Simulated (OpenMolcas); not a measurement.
## Run report: BH2, single-point calculation

- system: BH2, multiplicity 2, SMILES [BH2]
- method: HF/6-31G**, UHF (OpenMolcas 26.06)

A bond length was changed on purpose from its optimised value.

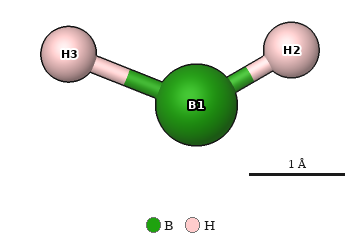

Fig. 1: The input geometry (ball-and-stick view, seen on its broad side; atoms are numbered from 1 in the order of the input).

### Input file
```
>>> EXPORT MOLCAS_PRINT=2

&GATEWAY
  BasLib=$CurrDir
  Coord
  3
  angstrom
  B        0.464245      -0.003031       0.258195
  H        0.481425       1.148519       0.390535
  H       -0.542860      -0.819090      -0.389630
  Basis=6-31Gss
  Group=NoSym

&SEWARD

&SCF
  UHF
  Spin=2
  Scramble=0.25
  PrOrbitals=1 1
```

Launched with:
```bash
export MOLCAS_MEM=1860
pymolcas step1.inp > step1.log
```

### The program's output
```
--- Start Module: gateway ---

                                              &GATEWAY

                       available to each process: 1.9 GB of memory, 1 thread

 Basis Set     1 Label: B.6-31GSS
 Basis set is read from library:.
 basistype.tbl is not found

 Basis Set     2 Label: H.6-31GSS
 Basis set is read from library:.
 basistype.tbl is not found

++    Symmetry information:
      ---------------------

                    Character Table for C1

                             E
                    a        1  x, y, xy, Rz, z, xz, Ry, yz, Rx, I
--

++    Basis set information:
      ----------------------

      Basis set label: B.6-31GSS.........

      Electronic valence basis set:
      ------------------
      Associated Effective Charge   5.000000 au
      Associated Actual Charge      5.000000 au
      Nuclear Model: Point charge

      Shell  nPrim  nBasis  Cartesian Spherical Contaminant
         s      10       3        X
         p       4       2        X
         d       1       1                 X

      Basis set label: H.6-31GSS.........

      Electronic valence basis set:
      ------------------
      Associated Effective Charge   1.000000 au
      Associated Actual Charge      1.000000 au
      Nuclear Model: Point charge

      Shell  nPrim  nBasis  Cartesian Spherical Contaminant
         s       4       2        X
         p       1       1        X
--

++    Molecular structure info:
      -------------------------

                    ************************************************
                    **** Cartesian Coordinates / bohr, angstrom ****
                    ************************************************

     Center  Label                x              y              z                     x              y              z
        1      B1               0.877296      -0.005728       0.487918              0.464245      -0.003031       0.258195
        2      H2               0.909761       2.170386       0.738004              0.481425       1.148519       0.390535
        3      H3              -1.025857      -1.547856      -0.736294             -0.542860      -0.819090      -0.389630

                    ***************************************
                    *    InterNuclear Distances / bohr    *
                    ***************************************

               1 B1            2 H2            3 H3
    1 B1       0.000000
    2 H2       2.190678        0.000000
    3 H3       2.738402        4.443591        0.000000

                    *******************************************
                    *    InterNuclear Distances / angstrom    *
                    *******************************************

               1 B1            2 H2            3 H3
    1 B1       0.000000
    2 H2       1.159257        0.000000
    3 H3       1.449100        2.351447        0.000000

                    **************************************
                    *    Valence Bond Angles / degree    *
                    **************************************
                          Atom centers                 Phi
                      2 H2       1 B1       3 H3       128.37
--

            Nuclear Potential Energy              4.33332437 au

--- Stop Module: gateway /rc=_RC_ALL_IS_WELL_ ---

--- Start Module: seward ---

                                              &SEWARD

                       available to each process: 1.9 GB of memory, 1 thread

               SEWARD will generate:
                  Multipole Moment integrals up to order  2
                  Kinetic Energy integrals
                  Nuclear Attraction integrals (point charge)
                  One-Electron Hamiltonian integrals
                  Velocity integrals
                  Orbital angular momentum around (  0.7325   0.0433   0.4125 )
                  Velocity quadrupole around (  0.7325   0.0433   0.4125 )
                  Two-Electron Repulsion integrals

                   Integrals are discarded if absolute value <: 1.00E-14
                   Integral cutoff threshold is set to       <: 1.00E-16

            Nuclear Potential Energy              4.33332437 au

      Basis set specifications :
      Symmetry species         a
      Basis functions           24

--- Stop Module: seward /rc=_RC_ALL_IS_WELL_ ---

--- Start Module: scf ---

                                                &SCF

                       available to each process: 1.9 GB of memory, 1 thread

++    Input section:
      --------------

      Header of the integral files:

      Cartesian coordinates in angstrom:
      -----------------------------------------------------
      No.  Label        X            Y            Z
      -----------------------------------------------------
       1   B1         0.46424500  -0.00303100   0.25819500
       2   H2         0.48142500   1.14851900   0.39053500
       3   H3        -0.54286000  -0.81909000  -0.38963000
      -----------------------------------------------------
      Nuclear repulsion energy =    4.33332437
--

++    Orbital specifications:
      -----------------------

      Symmetry species               1
                                     a
      Frozen orbitals                0
      Occupied orbitals alpha        4
      Occupied orbitals beta         3
      Secondary orbitals alpha      20
      Secondary orbitals beta       21
      Deleted orbitals               0
      Total number of orbitals      24
      Number of basis functions     24
--

      Molecular charge                           0.000

++    Optimization specifications:
      ----------------------------

      SCF Algorithm: Conventional USCF
      D(i)-D(i-1) density differences are used
      Number of density matrices in core                 5
      Maximum number of NDDO SCF iterations            400
      Maximum number of HF SCF iterations              400
      Threshold for SCF energy change             1.00E-09
      Threshold for density matrix                1.00E-04
      Threshold for Fock matrix                   1.50E-04
      Threshold for linear dependence             1.00E-09
      Threshold at which DIIS is turned on        1.50E-01
      Maximum depth in the DIIS procedure                5
      Maximum depth in the BFGS Hessian update          30
      Threshold at which QNR/C2DIIS is turned on  7.50E-02
      Threshold for Norm(delta) (QNR/C2DIIS)      1.00E-03
      All orbitals punched on: UHFORB
--

      Input vectors read from INPORB
      Orbital file label: *Guess orbitals
      Start orbitals are scrambled in order to introduce symmetry breaking

++ Convergence information
                               UHF SCF        iterations: Energy and convergence statistics

Iter     Tot. SCF        One-elec.       Two-elec.     Energy      Max Dij or  Max Fij      DNorm      TNorm      AccCon     Time
         Energy          Energy          Energy        Change      Delta Norm                                                in Sec.
   1   -25.668300823   -41.646898815    11.645273623   0.00E+00    6.69E-01*   6.71E-02*    2.79E+00   1.68E+01   None         0.
   2   -24.750828987   -41.166646490    12.082493134   9.17E-01*   1.57E-01*   3.31E-01*    7.17E+00   1.70E+01   EDIIS        0.
   3   -25.724276036   -42.244342673    12.186742268  -9.73E-01*   5.05E-02*   2.22E-02*    4.98E-01   1.71E+01   EDIIS        0.
   4   -25.726934955   -42.203627614    12.143368290  -2.66E-03*   2.90E-02*   1.28E-02*    1.58E-01   1.71E+01   c2DIIS       0.
   5   -25.727818447   -42.202132721    12.140989905  -8.83E-04*   2.93E-02*   5.39E-03*    4.04E-02   1.71E+01   QNRc2DIIS    0.
   6   -25.728012447   -42.199805055    12.138468239  -1.94E-04*   1.54E-01*   4.79E-03*    2.73E-02   1.71E+01   QNRc2DIIS    0.
   7   -25.728500616   -42.197850756    12.136025771  -4.88E-04*   2.35E-02*   2.21E-03*    1.40E-01   1.71E+01   QNRc2DIIS    0.
   8   -25.728546557   -42.198093242    12.136222317  -4.59E-05*   3.99E-02*   1.80E-03*    2.15E-02   1.71E+01   QNRc2DIIS    0.
   9   -25.728594341   -42.200196111    12.138277400  -4.78E-05*   1.99E-03*   2.86E-04*    3.86E-02   1.71E+01   QNRc2DIIS    0.
  10   -25.728595195   -42.199885331    12.137965767  -8.54E-07*   3.63E-03*   2.23E-04*    2.42E-03   1.71E+01   QNRc2DIIS    0.
  11   -25.728596106   -42.199714078    12.137793603  -9.11E-07*   6.14E-04    6.39E-05     5.20E-03   1.71E+01   QNRc2DIIS    0.
  12   -25.728596162   -42.199695297    12.137774765  -5.60E-08*   7.52E-04    4.06E-05     8.41E-04   1.71E+01   QNRc2DIIS    0.
  13   -25.728596199   -42.199725468    12.137804900  -3.68E-08*   4.63E-05    7.82E-06     1.14E-03   1.71E+01   QNRc2DIIS    0.
  14   -25.728596200   -42.199724854    12.137804286  -5.85E-10    6.15E-05    4.38E-06     7.66E-05   1.71E+01   QNRc2DIIS    0.

       Convergence after  14 Iterations
--

 *****************************************************************************************************************************
 *                                             SCF/KS-DFT Program, Final results                                             *
 *                                                       Final Results                                                       *
 *****************************************************************************************************************************

::    Total SCF energy                                -25.7285961995
      One-electron energy                             -42.1997248541
      Two-electron energy                              12.1378042856
      Nuclear repulsion energy                          4.3333243690
      Kinetic energy (interpolated)                    25.6349358928
      Virial theorem                                    1.0036536197
      Total spin, S(S+1)                                0.7521207633
      Total spin, S                                     0.5010598200
      Max non-diagonal density matrix element           0.0000266203
      Max non-diagonal Fock matrix element              0.0000063511

      All orbitals with orbital energies smaller than  E(LUMO)+0.5 are printed

++    Molecular orbitals:
      -------------------

      Title: UHF orbitals (alpha)

      Molecular orbitals for symmetry species 1: a

          Orbital            1         2         3         4         5         6         7         8
          Energy           -7.6591   -0.6839   -0.4908   -0.3499    0.0702    0.2368    0.3194    0.5439
          Occ. No.          1.0000    1.0000    1.0000    1.0000    0.0000    0.0000    0.0000    0.0000

--

      All orbitals with orbital energies smaller than  E(LUMO)+0.5 are printed

++    Molecular orbitals:
      -------------------

      Title: UHF orbitals (beta)

      Molecular orbitals for symmetry species 1: a

          Orbital            1         2         3         4         5         6         7         8
          Energy           -7.6393   -0.6319   -0.4692    0.1030    0.1197    0.2551    0.3557    0.5581
          Occ. No.          1.0000    1.0000    1.0000    0.0000    0.0000    0.0000    0.0000    0.0000

--

++    Molecular charges:
      ------------------

      Mulliken charges per centre and basis function type
      ---------------------------------------------------

                            B1                      H2                      H3
                     alpha        beta       alpha        beta       alpha        beta
      1s           1.7317      1.4688      0.5129      0.5331      0.5345      0.5414
      2px          0.5256      0.0869      0.0010      0.0001      0.0012      0.0014
      2pz          0.1495      0.0440      0.0004      0.0000      0.0005      0.0006
      2py          0.5277      0.3071      0.0032      0.0033      0.0013      0.0007
      3d2+         0.0048      0.0062      0.0000      0.0000      0.0000      0.0000
      3d1+         0.0015      0.0012      0.0000      0.0000      0.0000      0.0000
      3d0          0.0017      0.0012      0.0000      0.0000      0.0000      0.0000
      3d1-         0.0009      0.0012      0.0000      0.0000      0.0000      0.0000
      3d2-         0.0018      0.0028      0.0000      0.0000      0.0000      0.0000
      Total        2.9452      1.9194      0.5174      0.5365      0.5374      0.5441
      Total              4.8645                  1.0540                  1.0815

      Charge            0.1355                 -0.0540                 -0.0815

      Total electronic charge=    7.000000

      Total            charge=   -0.000000
--

++    Molecular orbitals:
      -------------------

      Title: Natural orbitals

      Molecular orbitals for symmetry species 1: a

          Orbital            1         2         3         4         5         6         7         8         9        10
          Energy           -7.6396   -0.5221   -0.6184   -0.1067    0.8468    0.7263    1.1323    0.0873    0.4649    0.7381
          Occ. No.          2.0000    1.9997    1.9992    1.0000    0.0008    0.0003    0.0000    0.0000    0.0000    0.0000

          Orbital           11        12        13        14        15        16        17        18        19        20
          Energy            1.0068    0.6484    1.0074    1.1332    2.1580    1.4163    1.8378    1.4988    1.8807    2.0312
          Occ. No.          0.0000    0.0000    0.0000    0.0000    0.0000    0.0000    0.0000    0.0000    0.0000    0.0000

          Orbital           21        22        23        24
          Energy            2.4490    2.6672    3.0190    3.4793
          Occ. No.          0.0000    0.0000    0.0000    0.0000

--

++    Molecular properties:
      ---------------------

      Charge (e):
                      =   -0.0000
      Dipole Moment (debye):
      Origin of the operator (angstrom)=    0.3876    0.0229    0.2183
                   X=  6.0884E-02               Y=  4.2421E-01               Z=  7.9135E-02           Total=  4.3580E-01
      Quadrupole Moment (debye*angstrom):
      Origin of the operator (angstrom)=    0.3876    0.0229    0.2183
                  XX= -8.5500E+00              XY=  1.9072E-01              XZ= -1.0253E+00              YY= -8.7514E+00
                  YZ= -1.1545E-01              ZZ= -7.2557E+00
      In traceless form (debye*angstrom)
                  XX= -5.4650E-01              XY=  2.8608E-01              XZ= -1.5379E+00              YY= -8.4858E-01
                  YZ= -1.7317E-01              ZZ=  1.3951E+00
--

--- Stop Module: scf /rc=_RC_ALL_IS_WELL_ ---

.##################.
.# Happy landing! #.
.##################.

    Timing: Wall=1.54 User=1.19 System=0.35
```

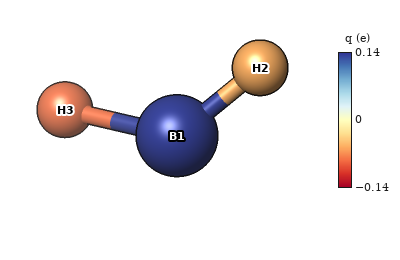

Fig. 2: Mulliken charges, as the colour of each atom (ball-and-stick view, seen at a tilt; atoms are numbered from 1 in the order of the input). By element: B +0.14 and H −0.08 to −0.05 e.

### Summary

```json
{"quantity": "outcome", "value": "converged"}
{"quantity": "total energy", "value": "−25.728596 hartree"}
{"quantity": "basis functions", "value": "24"}
{"quantity": "⟨S²⟩", "value": "0.752"}
{"quantity": "dipole moment", "value": "0.44 debye"}
{"quantity": "hardware", "value": "1 thread of Arm Neoverse V1, 24 GiB of memory available, shared host"}
{"quantity": "wall time", "value": "1.8 s"}
{"quantity": "peak memory", "value": "0.37 GiB"}
```
